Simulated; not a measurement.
# Counting the atoms in a cell of Si₃Ge₅

Si₃Ge₅ (space group Cmm2, No. 35), with a = 7.881 Å, b = 7.885 Å and c = 5.573 Å. The picture shows the structure after relaxing cell and atoms with PBEsol.

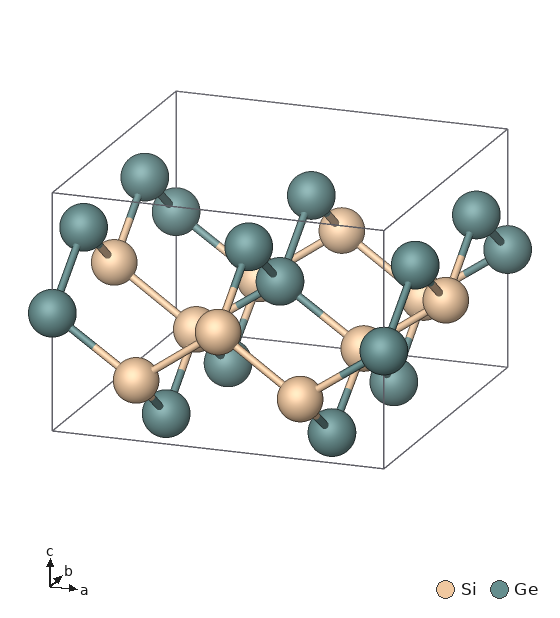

An atom on a face belongs half to this cell, one on an edge a quarter and one at a corner an eighth, since the neighbouring cells share it. That gives:

| element | place | drawn | share of each | atoms |
| --- | --- | --- | --- | --- |
| Si | on a face | 8 | 1/2 | 4 |
| Si | inside | 2 | 1 | 2 |
| Ge | on an edge | 4 | 1/4 | 1 |
| Ge | on a face | 4 | 1/2 | 2 |
| Ge | inside | 7 | 1 | 7 |

So the cell holds 6 Si and 10 Ge, which is two formula units of Si₃Ge₅.

Its volume is 346.32 Å³ and the atoms in it weigh 894.81 u, so the density is 894.81 × 1.6605 / 346.32 = 4.29 g/cm³.

The structure was constructed for the calculation and doesn't come from an experiment.

Run time: 25 s on 8 threads of Arm Neoverse V2, shared host (cell relaxation, PBEsol, Si3Ge5, 8 atoms, k-mesh 6×6×6, cutoff 420 eV).
